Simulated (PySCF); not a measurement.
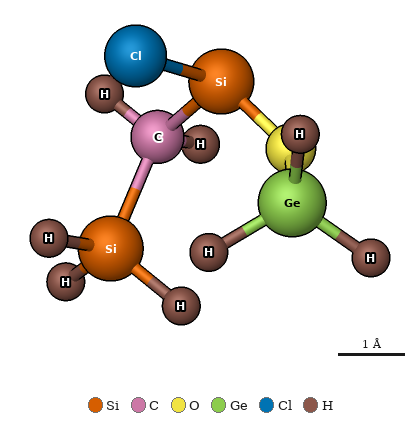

*The structure as given in the input (ball-and-stick view, seen at a tilt). Sticks mark near contacts.*

Bond lengths as drawn: Cl–Si 2.10 Å, C–H 1.10 Å, C–Si 1.90 to 1.92 Å, Ge–H 1.48 to 1.52 Å, Ge–O 1.79 Å, H–Si 1.44 to 1.47 Å and O–Si 1.60 Å.

**Geometry relaxation, with input and output: CH$_{8}$ClGeOSi$_{2}$**

CH$_{8}$ClGeOSi$_{2}$, multiplicity 2, computed with PBE0-D3(BJ)/def2-SVP geometry optimisation, gas phase (PySCF 2.14.0).

### Input file
```
{"job": {"xc": "PBE0", "basis": "def2-SVP", "d3": "d3bj", "grid": 2, "kind": "geom", "shake": 0.01}, "charge": 0, "multiplicity": 2}
Si    -0.041901    -0.201370     1.648490
C      1.463224     0.689870     0.910726
Si     1.282880     1.128355    -0.948988
O     -0.449222    -1.430148     0.703374
Ge    -1.863428    -1.630665    -0.375357
Cl    -1.682758     1.100602     1.557542
H      2.347826     0.051473     1.050965
H      1.671427     1.603604     1.485833
H      1.096682    -0.085830    -1.704069
H      0.177986     2.049287    -1.126884
H      2.541846     1.775861    -1.345809
H     -1.558556    -2.945894    -0.987792
H     -3.116609    -1.635588     0.480366
H     -1.875873    -0.484165    -1.333987
```

The first line tells a small driver script what to run in PySCF; the rest is the geometry in Å.

Command:
```bash
OMP_NUM_THREADS=1 python <driver script> task.json out
```

### Log
```
step   0  E = -3232.94203609  max force = 0.028949
step   1  E = -3232.94930864  max force = 0.004330
step   2  E = -3232.94954448  max force = 0.001081
step   3  E = -3232.94960142  max force = 0.000850
step   4  E = -3232.94964722  max force = 0.000759
step   5  E = -3232.94968007  max force = 0.000671
step   6  E = -3232.94969896  max force = 0.000876
step   7  E = -3232.94971229  max force = 0.000582
step   8  E = -3232.94972947  max force = 0.000467
step   9  E = -3232.94974855  max force = 0.000733
step  10  E = -3232.94978724  max force = 0.001395
step  11  E = -3232.94960415  max force = 0.002954
step  12  E = -3232.94982400  max force = 0.001994
step  13  E = -3232.94985143  max force = 0.001149
step  14  E = -3232.94986697  max force = 0.000419
step  15  E = -3232.94990230  max force = 0.001176
step  16  E = -3232.94992355  max force = 0.000968
step  17  E = -3232.94999416  max force = 0.000791
step  18  E = -3232.95004028  max force = 0.000785
step  19  E = -3232.95006653  max force = 0.000321
step  20  E = -3232.95007398  max force = 0.000172
optimisation converged
```

### Trajectory as extended XYZ (Å, eV, eV/Å), 16 of the 21 frames kept, from step=0 to step=20
```
14
Properties=species:S:1:pos:R:3:forces:R:3 step=0 energy=-87972.83372
Si   -0.0419   -0.2014    1.6485    0.8627   1.2723   0.7287
C     1.4632    0.6899    0.9107   -0.3356   0.0053  -0.1430
Si    1.2829    1.1284   -0.9490    0.6272   0.0117   1.4886
O    -0.4492   -1.4302    0.7034   -0.1721  -1.1168  -0.6676
Ge   -1.8634   -1.6307   -0.3754   -0.1016   0.0382   0.6058
Cl   -1.6828    1.1006    1.5575   -0.1218   0.3168   0.1213
H     2.3478    0.0515    1.0510    0.0613  -0.1803  -0.0856
H     1.6714    1.6036    1.4858   -0.0927   0.1526   0.0432
H     1.0967   -0.0858   -1.7041   -0.1869  -0.8016  -0.6245
H     0.1780    2.0493   -1.1269   -0.6724   0.4833  -0.1887
H     2.5419    1.7759   -1.3458    0.3652   0.2284  -0.2880
H    -1.5586   -2.9459   -0.9878    0.0418  -0.8716  -0.5535
H    -3.1166   -1.6356    0.4804   -0.2831  -0.0760   0.1439
H    -1.8759   -0.4842   -1.3340    0.0079   0.5376  -0.5808
14
Properties=species:S:1:pos:R:3:forces:R:3 step=1 energy=-87973.03162
Si   -0.0402   -0.1426    1.6618    0.0495   0.0163  -0.0634
C     1.4763    0.7044    0.9356    0.0487   0.0086  -0.0075
Si    1.3107    1.1653   -0.8960    0.1507   0.0267   0.2227
O    -0.4890   -1.4067    0.7015   -0.1675   0.0378  -0.1113
Ge   -1.8804   -1.7173   -0.4050    0.0652   0.0981   0.1367
Cl   -1.6027    1.2658    1.6602    0.0172  -0.0357  -0.0114
H     2.3466    0.0342    1.0537   -0.0602  -0.0374  -0.0345
H     1.6996    1.6099    1.5256   -0.0700   0.0035  -0.0095
H     1.0750   -0.0542   -1.7098   -0.0421  -0.1212  -0.0935
H     0.1870    2.1174   -1.0938   -0.1064   0.0501  -0.0163
H     2.5748    1.8087   -1.3656    0.0230   0.0188  -0.0221
H    -1.5773   -3.0824   -1.0432   -0.0110   0.0610   0.0279
H    -3.1742   -1.7393    0.4342    0.0954  -0.0306  -0.0577
H    -1.9128   -0.5777   -1.4444    0.0077  -0.0959   0.0401
14
Properties=species:S:1:pos:R:3:forces:R:3 step=3 energy=-87973.03959
Si   -0.0465   -0.1247    1.6348   -0.0169  -0.0080   0.0274
C     1.4834    0.7074    0.9342    0.0301  -0.0008  -0.0037
Si    1.3450    1.1770   -0.8910   -0.0138  -0.0012  -0.0248
O    -0.4993   -1.3829    0.6724    0.0074   0.0437  -0.0220
Ge   -1.9044   -1.7286   -0.3883    0.0017  -0.0257   0.0064
Cl   -1.6030    1.2869    1.6158   -0.0015   0.0015  -0.0040
H     2.3393    0.0220    1.0586   -0.0051  -0.0065   0.0052
H     1.6938    1.6094    1.5328    0.0009  -0.0010   0.0051
H     1.1083   -0.0432   -1.7215    0.0040   0.0156   0.0118
H     0.2114    2.1273   -1.0956    0.0078  -0.0134   0.0000
H     2.6115    1.8255   -1.3528   -0.0063   0.0009   0.0024
H    -1.5693   -3.0726   -1.0462   -0.0014  -0.0107  -0.0050
H    -3.1643   -1.8199    0.4844   -0.0091  -0.0015   0.0093
H    -2.0125   -0.5979   -1.4228    0.0024   0.0073  -0.0081
14
Properties=species:S:1:pos:R:3:forces:R:3 step=4 energy=-87973.04083
Si   -0.0539   -0.1094    1.6212   -0.0257  -0.0107   0.0275
C     1.4891    0.7107    0.9349   -0.0033  -0.0032  -0.0038
Si    1.3641    1.1847   -0.8901   -0.0346  -0.0111  -0.0361
O    -0.5055   -1.3627    0.6528    0.0263   0.0254  -0.0233
Ge   -1.9199   -1.7424   -0.3810   -0.0118  -0.0390  -0.0096
Cl   -1.6034    1.3090    1.5894   -0.0013   0.0093  -0.0016
H     2.3358    0.0153    1.0654    0.0076   0.0061   0.0092
H     1.6978    1.6096    1.5386    0.0219  -0.0026   0.0036
H     1.1283   -0.0330   -1.7247    0.0123   0.0136   0.0154
H     0.2302    2.1335   -1.0995    0.0138  -0.0052   0.0041
H     2.6322    1.8338   -1.3457   -0.0005   0.0027   0.0058
H    -1.5623   -3.0734   -1.0550    0.0016  -0.0032   0.0038
H    -3.1581   -1.8780    0.5176   -0.0058   0.0081   0.0043
H    -2.0809   -0.6120   -1.4089   -0.0004   0.0099   0.0008
14
Properties=species:S:1:pos:R:3:forces:R:3 step=5 energy=-87973.04173
Si   -0.0652   -0.0913    1.6048   -0.0242  -0.0077   0.0224
C     1.4940    0.7141    0.9359   -0.0331  -0.0054   0.0023
Si    1.3849    1.1934   -0.8889   -0.0294  -0.0126  -0.0254
O    -0.5135   -1.3382    0.6270    0.0345   0.0073  -0.0257
Ge   -1.9379   -1.7606   -0.3743   -0.0168  -0.0329  -0.0079
Cl   -1.6040    1.3380    1.5585    0.0017   0.0100  -0.0011
H     2.3306    0.0080    1.0735    0.0132   0.0105   0.0056
H     1.7049    1.6086    1.5452    0.0281  -0.0020  -0.0007
H     1.1533   -0.0214   -1.7278    0.0142   0.0043   0.0095
H     0.2531    2.1428   -1.1042    0.0109   0.0033   0.0042
H     2.6565    1.8430   -1.3334    0.0031   0.0037   0.0053
H    -1.5539   -3.0760   -1.0651    0.0030   0.0022   0.0087
H    -3.1477   -1.9437    0.5551   -0.0026   0.0126  -0.0025
H    -2.1616   -0.6312   -1.3916   -0.0025   0.0067   0.0056
14
Properties=species:S:1:pos:R:3:forces:R:3 step=7 energy=-87973.04260
Si   -0.0887   -0.0670    1.5752   -0.0092   0.0069   0.0100
C     1.4948    0.7178    0.9378   -0.0296  -0.0065   0.0097
Si    1.4203    1.2087   -0.8867    0.0070  -0.0010   0.0101
O    -0.5265   -1.3022    0.5779    0.0300  -0.0116  -0.0243
Ge   -1.9689   -1.7928   -0.3639   -0.0122   0.0066   0.0139
Cl   -1.6067    1.3833    1.5054    0.0017   0.0010  -0.0017
H     2.3188   -0.0012    1.0851    0.0034   0.0021  -0.0060
H     1.7143    1.6046    1.5556    0.0060   0.0020  -0.0055
H     1.2105   -0.0007   -1.7365    0.0031  -0.0070  -0.0046
H     0.2952    2.1614   -1.1166   -0.0029   0.0036  -0.0023
H     2.7007    1.8636   -1.2978    0.0020   0.0013   0.0008
H    -1.5509   -3.0867   -1.0742    0.0003   0.0016   0.0051
H    -3.1284   -2.0330    0.6161   -0.0002   0.0053  -0.0057
H    -2.2910   -0.6703   -1.3625    0.0007  -0.0041   0.0005
14
Properties=species:S:1:pos:R:3:forces:R:3 step=8 energy=-87973.04307
Si   -0.0980   -0.0636    1.5623   -0.0036   0.0131   0.0070
C     1.4909    0.7188    0.9385    0.0057  -0.0010   0.0076
Si    1.4349    1.2149   -0.8855    0.0199   0.0057   0.0178
O    -0.5268   -1.2942    0.5550    0.0172  -0.0131  -0.0222
Ge   -1.9810   -1.8036   -0.3591   -0.0098   0.0240   0.0208
Cl   -1.6109    1.3915    1.4837   -0.0023  -0.0037  -0.0013
H     2.3140   -0.0009    1.0883   -0.0070  -0.0057  -0.0062
H     1.7126    1.6034    1.5588   -0.0108   0.0033  -0.0031
H     1.2454    0.0071   -1.7418   -0.0047  -0.0060  -0.0069
H     0.3103    2.1655   -1.1263   -0.0083  -0.0028  -0.0054
H     2.7180    1.8782   -1.2752   -0.0005  -0.0009  -0.0012
H    -1.5625   -3.0983   -1.0669   -0.0021  -0.0027   0.0005
H    -3.1236   -2.0444    0.6403    0.0014  -0.0022  -0.0018
H    -2.3300   -0.6888   -1.3572    0.0048  -0.0080  -0.0055
14
Properties=species:S:1:pos:R:3:forces:R:3 step=9 energy=-87973.04359
Si   -0.1066   -0.0624    1.5470   -0.0020   0.0127   0.0071
C     1.4869    0.7204    0.9395    0.0377   0.0064   0.0012
Si    1.4516    1.2216   -0.8838    0.0213   0.0083   0.0149
O    -0.5244   -1.2879    0.5282    0.0081  -0.0083  -0.0186
Ge   -1.9935   -1.8129   -0.3536   -0.0094   0.0277   0.0197
Cl   -1.6177    1.3939    1.4607   -0.0051  -0.0054  -0.0006
H     2.3098    0.0008    1.0924   -0.0146  -0.0105  -0.0015
H     1.7070    1.6034    1.5627   -0.0217   0.0026   0.0006
H     1.2872    0.0149   -1.7469   -0.0085  -0.0023  -0.0050
H     0.3237    2.1650   -1.1385   -0.0093  -0.0082  -0.0058
H     2.7350    1.8976   -1.2503   -0.0024  -0.0024  -0.0022
H    -1.5825   -3.1149   -1.0516   -0.0038  -0.0060  -0.0027
H    -3.1193   -2.0428    0.6672    0.0021  -0.0065   0.0023
H    -2.3637   -0.7111   -1.3581    0.0074  -0.0082  -0.0093
14
Properties=species:S:1:pos:R:3:forces:R:3 step=11 energy=-87973.03966
Si   -0.2161   -0.0095    1.3585   -0.0349   0.0055  -0.0497
C     1.4509    0.7227    0.9408    0.1519   0.0431  -0.0146
Si    1.6214    1.2930   -0.8550   -0.0225   0.0238  -0.0272
O    -0.5688   -1.1296    0.1949   -0.0381  -0.0048   0.0701
Ge   -2.1040   -1.9142   -0.3022    0.0058  -0.0098  -0.0391
Cl   -1.6650    1.5061    1.2522    0.0163  -0.0155   0.0218
H     2.2300   -0.0377    1.1240   -0.0331  -0.0146   0.0408
H     1.6574    1.5682    1.6177   -0.0431   0.0026   0.0069
H     1.6738    0.1144   -1.7697   -0.0079   0.0121   0.0105
H     0.4741    2.1687   -1.2391    0.0086  -0.0208   0.0024
H     2.8890    2.0741   -1.0066   -0.0040  -0.0085  -0.0098
H    -1.6776   -3.2767   -0.8603   -0.0184  -0.0212  -0.0155
H    -3.0107   -2.0630    0.9308    0.0134  -0.0009   0.0214
H    -2.7609   -1.0311   -1.3710    0.0058   0.0091  -0.0180
14
Properties=species:S:1:pos:R:3:forces:R:3 step=12 energy=-87973.04564
Si   -0.1643   -0.0412    1.4350   -0.0148  -0.0047  -0.0097
C     1.4691    0.7286    0.9439    0.1025   0.0279  -0.0175
Si    1.5588    1.2642   -0.8681   -0.0073   0.0078  -0.0163
O    -0.5308   -1.2129    0.3310   -0.0265   0.0036   0.0087
Ge   -2.0667   -1.8704   -0.3215   -0.0032  -0.0021  -0.0113
Cl   -1.6543    1.4344    1.3255    0.0025  -0.0036   0.0093
H     2.2736   -0.0059    1.1226   -0.0213  -0.0100   0.0268
H     1.6685    1.5951    1.5961   -0.0317   0.0006   0.0084
H     1.5393    0.0687   -1.7620   -0.0044   0.0099   0.0081
H     0.4074    2.1523   -1.2073    0.0024  -0.0140   0.0023
H     2.8302    2.0171   -1.1046   -0.0035  -0.0032  -0.0039
H    -1.6788   -3.2193   -0.9384   -0.0078  -0.0106  -0.0076
H    -3.0640   -2.0398    0.8362    0.0064  -0.0041   0.0134
H    -2.5945   -0.8851   -1.3735    0.0066   0.0025  -0.0108
14
Properties=species:S:1:pos:R:3:forces:R:3 step=13 energy=-87973.04639
Si   -0.1603   -0.0470    1.4328   -0.0047  -0.0152  -0.0018
C     1.4721    0.7309    0.9455    0.0591   0.0138  -0.0231
Si    1.5609    1.2631   -0.8677   -0.0083  -0.0031  -0.0142
O    -0.5279   -1.2184    0.3282   -0.0140   0.0176   0.0063
Ge   -2.0678   -1.8669   -0.3245   -0.0042  -0.0085  -0.0095
Cl   -1.6559    1.4233    1.3315    0.0018   0.0031   0.0047
H     2.2780    0.0000    1.1307   -0.0112  -0.0028   0.0226
H     1.6602    1.5996    1.5980   -0.0212  -0.0002   0.0069
H     1.5485    0.0651   -1.7582   -0.0003   0.0070   0.0076
H     0.4021    2.1400   -1.2102    0.0023  -0.0073   0.0044
H     2.8266    2.0240   -1.1076   -0.0026  -0.0005  -0.0019
H    -1.6926   -3.2220   -0.9368   -0.0024  -0.0040  -0.0029
H    -3.0650   -2.0244    0.8350    0.0019  -0.0021   0.0064
H    -2.5855   -0.8818   -1.3819    0.0040   0.0023  -0.0055
14
Properties=species:S:1:pos:R:3:forces:R:3 step=15 energy=-87973.04777
Si   -0.1443   -0.0590    1.4453    0.0136  -0.0158  -0.0060
C     1.4826    0.7383    0.9560   -0.0605  -0.0254   0.0122
Si    1.5537    1.2383   -0.8671   -0.0042  -0.0246   0.0036
O    -0.5224   -1.2199    0.3334    0.0008   0.0129  -0.0135
Ge   -2.0616   -1.8437   -0.3459    0.0071  -0.0092   0.0022
Cl   -1.6459    1.4066    1.3744   -0.0066   0.0120   0.0045
H     2.2960    0.0246    1.1705    0.0203   0.0177  -0.0039
H     1.6319    1.6204    1.6004    0.0220   0.0071  -0.0088
H     1.5632    0.0229   -1.7323    0.0113  -0.0050  -0.0021
H     0.3655    2.0715   -1.2149   -0.0016   0.0103   0.0006
H     2.7950    2.0279   -1.1372    0.0013   0.0059   0.0051
H    -1.7014   -3.1972   -0.9727    0.0090   0.0078   0.0084
H    -3.0679   -2.0046    0.8056   -0.0068   0.0055  -0.0125
H    -2.5509   -0.8406   -1.4005   -0.0058   0.0008   0.0103
14
Properties=species:S:1:pos:R:3:forces:R:3 step=16 energy=-87973.04835
Si   -0.1502   -0.0573    1.4366    0.0134  -0.0091  -0.0055
C     1.4799    0.7396    0.9589   -0.0498  -0.0199   0.0178
Si    1.5630    1.2350   -0.8648   -0.0018  -0.0176   0.0025
O    -0.5259   -1.2052    0.3103   -0.0077   0.0074  -0.0070
Ge   -2.0675   -1.8453   -0.3483    0.0087  -0.0060  -0.0022
Cl   -1.6478    1.4133    1.3758   -0.0014   0.0066   0.0043
H     2.2940    0.0288    1.1801    0.0149   0.0133  -0.0033
H     1.6242    1.6234    1.6022    0.0172   0.0067  -0.0113
H     1.5966    0.0177   -1.7267    0.0091  -0.0038  -0.0022
H     0.3695    2.0549   -1.2263   -0.0019   0.0067  -0.0010
H     2.7978    2.0386   -1.1235    0.0014   0.0055   0.0035
H    -1.7022   -3.1993   -0.9707    0.0059   0.0056   0.0055
H    -3.0617   -2.0070    0.8137   -0.0037   0.0042  -0.0088
H    -2.5762   -0.8517   -1.4026   -0.0042   0.0004   0.0079
14
Properties=species:S:1:pos:R:3:forces:R:3 step=17 energy=-87973.05027
Si   -0.1605   -0.0609    1.4237    0.0124   0.0167  -0.0053
C     1.4717    0.7494    0.9783   -0.0274  -0.0057   0.0407
Si    1.5859    1.1963   -0.8561    0.0032   0.0074   0.0055
O    -0.5368   -1.1486    0.2384   -0.0242  -0.0121   0.0121
Ge   -2.0798   -1.8285   -0.3767    0.0132   0.0096  -0.0125
Cl   -1.6486    1.4216    1.4318    0.0126  -0.0113   0.0043
H     2.2986    0.0678    1.2398   -0.0002  -0.0016  -0.0084
H     1.5782    1.6526    1.6021    0.0094   0.0061  -0.0207
H     1.7291   -0.0381   -1.6805    0.0019  -0.0040  -0.0051
H     0.3577    1.9334   -1.2769   -0.0016  -0.0030  -0.0088
H     2.7757    2.0711   -1.0959    0.0005   0.0026   0.0007
H    -1.6959   -3.1761   -1.0006   -0.0037  -0.0013  -0.0033
H    -3.0448   -2.0049    0.8074    0.0042  -0.0013   0.0014
H    -2.6369   -0.8495   -1.4198   -0.0003  -0.0021  -0.0006
14
Properties=species:S:1:pos:R:3:forces:R:3 step=19 energy=-87973.05224
Si   -0.1325   -0.0931    1.4733    0.0005   0.0165   0.0066
C     1.4678    0.7673    1.0055    0.0016   0.0116   0.0134
Si    1.5638    1.1166   -0.8514    0.0077   0.0094   0.0023
O    -0.5270   -1.1369    0.2555   -0.0071  -0.0082  -0.0006
Ge   -2.0613   -1.7609   -0.4332    0.0005   0.0109   0.0011
Cl   -1.6400    1.3649    1.5840    0.0062  -0.0142  -0.0008
H     2.3304    0.1487    1.3045   -0.0069  -0.0135  -0.0062
H     1.5232    1.7090    1.5763    0.0027  -0.0008  -0.0056
H     1.8006   -0.1481   -1.6060   -0.0031   0.0013  -0.0014
H     0.2922    1.7446   -1.3195   -0.0009  -0.0064  -0.0043
H     2.6922    2.0573   -1.1357   -0.0019   0.0010   0.0020
H    -1.6777   -3.0793   -1.1165   -0.0045  -0.0022  -0.0058
H    -3.0596   -1.9844    0.7143    0.0031  -0.0048   0.0042
H    -2.5786   -0.7201   -1.4362    0.0020  -0.0006  -0.0049
14
Properties=species:S:1:pos:R:3:forces:R:3 step=20 energy=-87973.05245
Si   -0.1286   -0.0957    1.4801   -0.0018   0.0064   0.0017
C     1.4685    0.7660    1.0044    0.0026   0.0088   0.0000
Si    1.5584    1.1181   -0.8524    0.0056   0.0001   0.0006
O    -0.5248   -1.1470    0.2692    0.0025  -0.0039  -0.0027
Ge   -2.0582   -1.7576   -0.4328   -0.0027   0.0052   0.0029
Cl   -1.6404    1.3572    1.5874    0.0003  -0.0040   0.0010
H     2.3314    0.1447    1.2970   -0.0037  -0.0084  -0.0022
H     1.5290    1.7072    1.5754    0.0024  -0.0021   0.0016
H     1.7829   -0.1471   -1.6101   -0.0005   0.0028  -0.0001
H     0.2892    1.7543   -1.3161   -0.0024  -0.0045   0.0002
H     2.6921    2.0515   -1.1397   -0.0024   0.0020   0.0015
H    -1.6785   -3.0729   -1.1247   -0.0016  -0.0003  -0.0035
H    -3.0626   -1.9858    0.7084    0.0009  -0.0027   0.0013
H    -2.5650   -0.7074   -1.4313    0.0008   0.0006  -0.0022
```

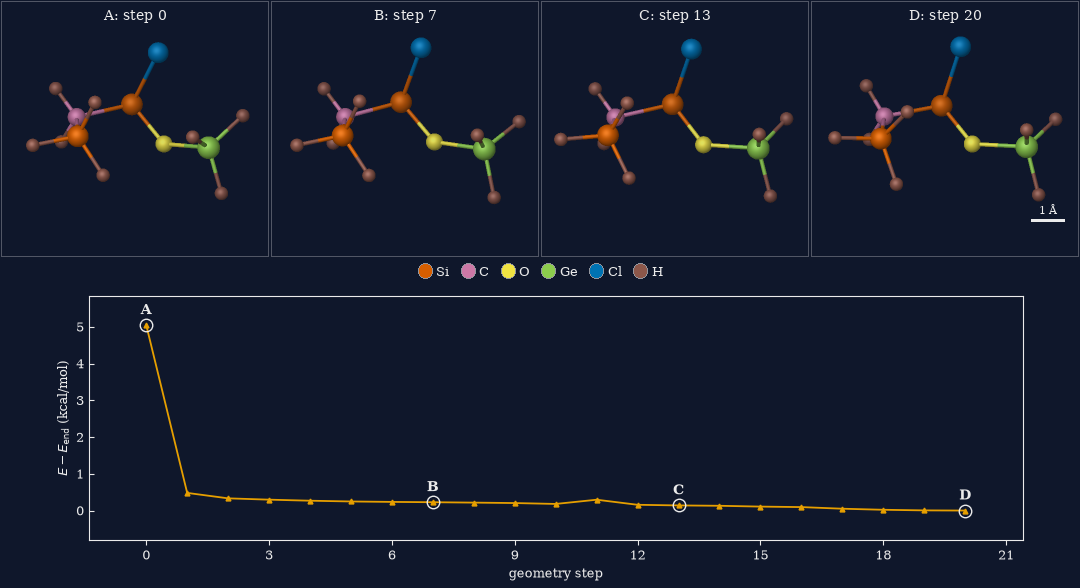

*Frames of the relaxation (ball-and-stick view, seen at a tilt) above the curves, on which the letters mark them (steps are counted from 0).*

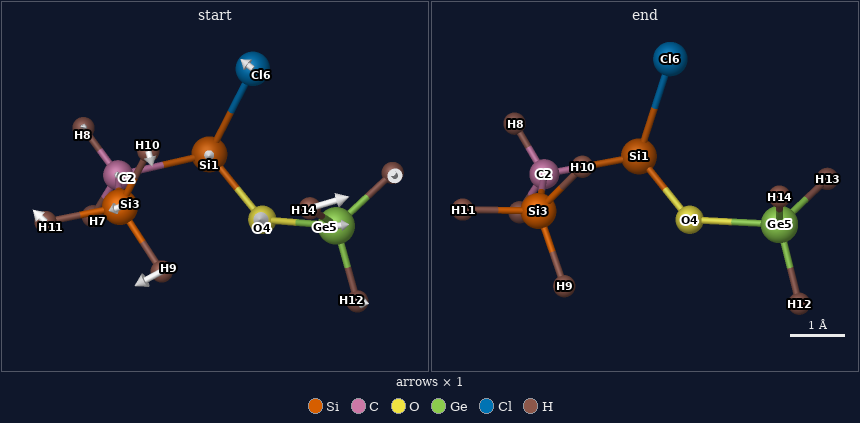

*Before (left) and after (right) the relaxation, at one scale (ball-and-stick view, seen at a tilt). The white arrows give the displacements, at true length.*

Over 20 geometry steps the energy falls by 5.04 kcal/mol. The largest force component goes from 1.5 to 0.0088 eV/Å. The largest move after the best rigid fit is that of H14, 0.78 Å. Largest moves by element: H 0.78 Å, O 0.53 Å, Cl 0.30 Å, Ge 0.25 Å, Si 0.25 Å, C 0.08 Å. Among the contacts that change: Ge5–H12 1.483 → 1.534 Å, Si3–H9 1.442 → 1.492 Å, Si1–O4 1.603 → 1.652 Å, Si3–H10 1.449 → 1.493 Å. Among the angles that change: Si1–O4–Ge5 129.9° → 135.1°, O4–Ge5–H12 100.7° → 104.9°, C2–Si3–H11 106.4° → 109.9°. (Atoms are counted from 1 in the order of the input.)

### Summary

- outcome: converged
- total energy: −3232.950074 hartree
- ⟨S²⟩: 0.752
- dipole moment: 1.21 D
- point group: C1
- hardware: 1 CPU thread, shared host
- wall time: 4.7 min
- peak memory: 0.82 GiB

Hardware: one thread of AMD EPYC 9R45. The machine was shared with other jobs.
